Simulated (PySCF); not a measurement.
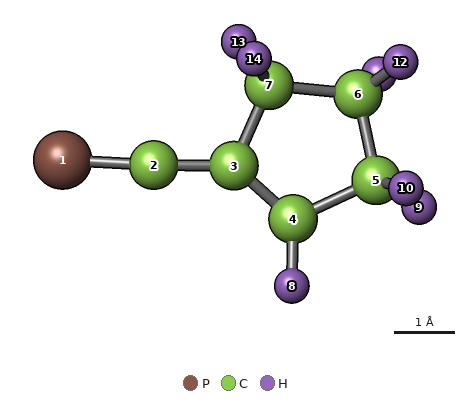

Fig. 1: The input geometry (ball-and-stick view, seen on its broad side; atoms are numbered from 1 in the order of the input).

# NMR shielding calculation, with input and output: C6H7P

- system: C6H7P, SMILES P#CC1=CCCC1
- method: GIAO PBE0/pcSseg-1 NMR shielding, non-relativistic, gas phase (PySCF 2.14.0)

The geometry comes from this level: GFN2-xTB, normal-mode sample at 600 K. It belongs to a series of runs on one base structure; here: normal-mode sample 3 at 600 K. Figures and captions count atoms from 1; the log counts them from 0 in places.

**Input file**
```
{"job": {"kind": "nmr", "xc": "PBE0", "basis": "pcSseg-1"}, "charge": 0, "multiplicity": 1}
P      3.869307    -0.016577    -0.617023
C      2.312644    -0.064900    -0.696835
C      1.002402    -0.220975    -0.437887
C      0.053523    -1.165389    -0.580666
C     -1.332124    -0.676525    -0.123521
C     -0.987251     0.490285     0.744048
C      0.412617     0.926747     0.268662
H      0.020068    -1.991322    -1.396149
H     -1.926112    -1.445735     0.330682
H     -2.003600    -0.325240    -1.019277
H     -1.160657     0.273176     1.809271
H     -1.788963     1.178015     0.622601
H      1.025621     1.296682     1.093580
H      0.480276     1.847923    -0.455930
```

The first line tells a small driver script what to run in PySCF; the rest is the geometry in Å.

Hardware: 1 CPU thread, shared host.

Launched with:
```bash
OMP_NUM_THREADS=1 python <driver script> task.json out
```

**Log**
```
coarse grid: 12480 points
cycle   1  E = -573.5616615258  dE =  1.051e+00  |g| = 3.863e-01  |ddm| = 3.698e+00
cycle   2  E = -573.4427345405  dE =  1.189e-01  |g| = 7.195e-01  |ddm| = 1.204e+00
cycle   3  E = -573.5899793714  dE = -1.472e-01  |g| = 2.145e-01  |ddm| = 9.381e-01
cycle   4  E = -573.6036967228  dE = -1.372e-02  |g| = 3.591e-02  |ddm| = 2.240e-01
cycle   5  E = -573.6039556854  dE = -2.590e-04  |g| = 1.242e-02  |ddm| = 5.678e-02
cycle   6  E = -573.6039918491  dE = -3.616e-05  |g| = 6.580e-03  |ddm| = 2.505e-02
cycle   7  E = -573.6040028223  dE = -1.097e-05  |g| = 1.885e-03  |ddm| = 8.440e-03
cycle   8  E = -573.6040037414  dE = -9.191e-07  |g| = 3.581e-04  |ddm| = 2.265e-03
final grid: 116784 points
cycle   9  E = -573.6466367014  dE = -1.330e-05  |g| = 8.673e-03  |ddm| = 3.962e-02
cycle  10  E = -573.6465276144  dE =  1.091e-04  |g| = 2.052e-02  |ddm| = 3.036e-02
cycle  11  E = -573.6466558264  dE = -1.282e-04  |g| = 3.358e-03  |ddm| = 2.323e-02
cycle  12  E = -573.6466588486  dE = -3.022e-06  |g| = 4.191e-04  |ddm| = 3.235e-03
cycle  13  E = -573.6466588857  dE = -3.709e-08  |g| = 2.388e-04  |ddm| = 8.002e-04
cycle  14  E = -573.6466589010  dE = -1.533e-08  |g| = 4.047e-05  |ddm| = 2.743e-04
cycle  15  E = -573.6466589014  dE = -3.722e-10  |g| = 1.377e-05  |ddm| = 5.477e-05
```

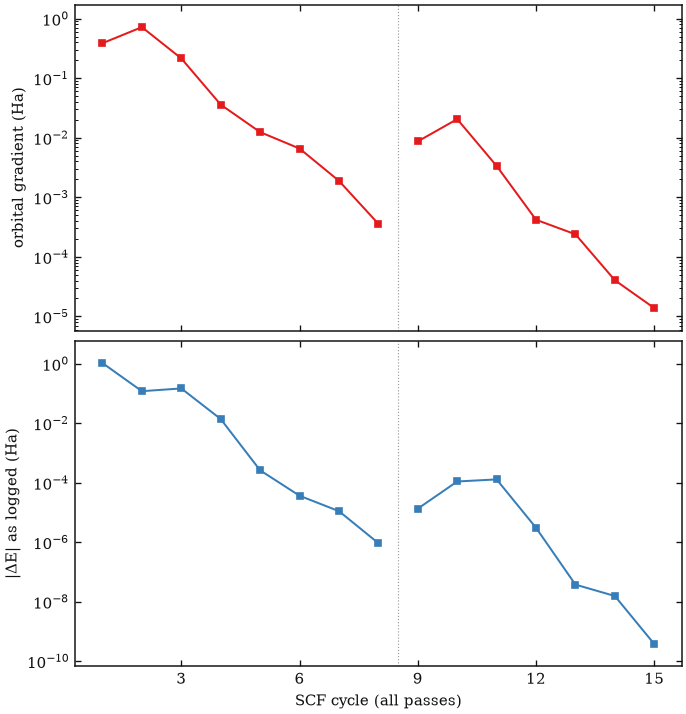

Fig. 2: Convergence of the self-consistent field: orbital gradient and size of the energy change against the SCF cycle. The dotted line marks the change from a coarse to the final integration grid. The first 8 cycles use a coarse grid, the final grid takes over at cycle 9, and the field converges after 15 cycles in all.

```
converged SCF energy = -573.6466589014

GIAO shielding tensors (ppm)
atom      isotropic    diamagn.    paramagn.     s11        s22        s33       span
  0 P      223.417     969.705    -746.287     45.715     74.905    549.632    503.917
  1 C       20.132     257.325    -237.193   -159.892   -122.858    343.147    503.039
  2 C       51.125     262.062    -210.937    -43.710     58.672    138.414    182.124
  3 C       33.437     246.573    -213.136    -63.689     37.371    126.627    190.316
  4 C      139.540     248.217    -108.677    118.943    134.459    165.219     46.275
  5 C      167.305     244.478     -77.173    143.341    169.510    189.063     45.722
  6 C      134.414     245.362    -110.948     98.010    131.092    174.141     76.131
  7 H       24.512      27.792      -3.280     22.306     24.215     27.016      4.711
  8 H       29.016      29.817      -0.801     25.501     27.197     34.348      8.847
  9 H       27.478      27.840      -0.362     23.452     25.493     33.488     10.036
 10 H       29.702      29.152       0.550     24.603     27.646     36.858     12.255
 11 H       30.309      30.068       0.241     25.945     28.173     36.810     10.865
 12 H       28.546      29.915      -1.369     24.425     28.866     32.348      7.923
 13 H       27.236      27.505      -0.269     23.147     26.878     31.684      8.537
```

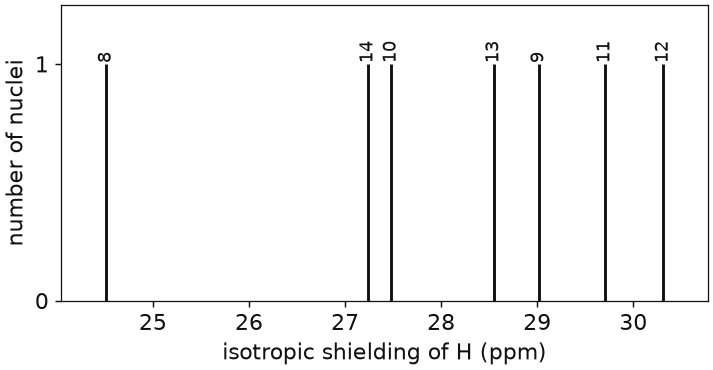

Fig. 3: Isotropic shieldings of the hydrogen nuclei in this fixed geometry, labelled by atom number; shielding grows to the right, so chemical shift grows to the left. The least shielded is H8 (24.5 ppm), the most shielded H12 (30.3 ppm).

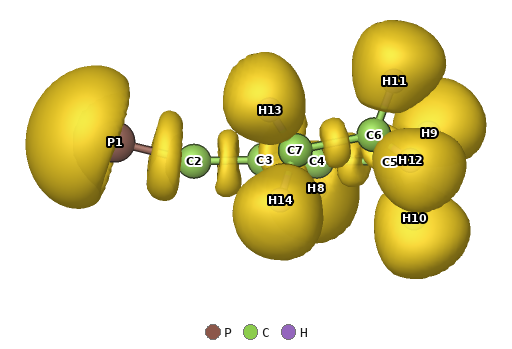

Fig. 4: Isosurface of the ELF at 0.8 (yellow), seen from the side. Core shells and regions of very low density are left out. Profiles from the grid: C–C (1.34 Å): the ELF peaks at about 0.95 between the atoms (a double or triple bond). C–P (1.56 Å): the ELF peaks at about 0.90 between the atoms (localised, shared-pair bonding).

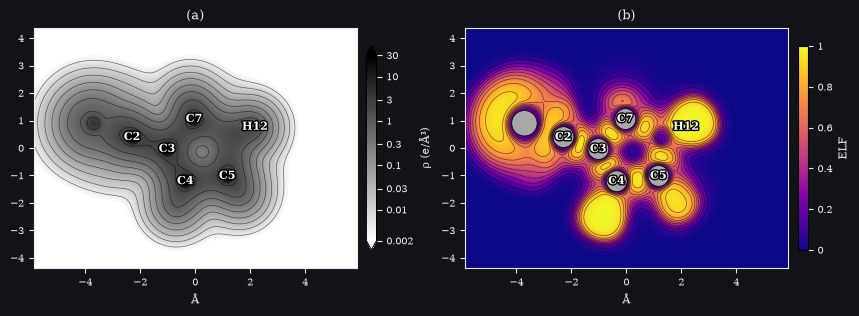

Fig. 5: (a) total electron density; (b) electron localisation function on the plane of atoms C2, C3 and C4. Grey discs, where drawn, cover atomic cores. Atoms in the plane: C and H. C–C (1.34 Å): ρ is about 2.2 e/Å³ halfway; the ELF peaks at about 0.95 between the atoms; a double or triple bond.

**Key numbers**

```tsv
quantity	value
outcome	converged
total energy	−573.646659 hartree
HOMO	−6.59 eV
LUMO	−2.11 eV
dipole moment	2.00 D
isotropic shielding, P	223.4 ppm
isotropic shielding, C	20.1 to 167.3 ppm
isotropic shielding, H	24.5 to 30.3 ppm
wall time	72 s
peak memory	0.73 GiB
```
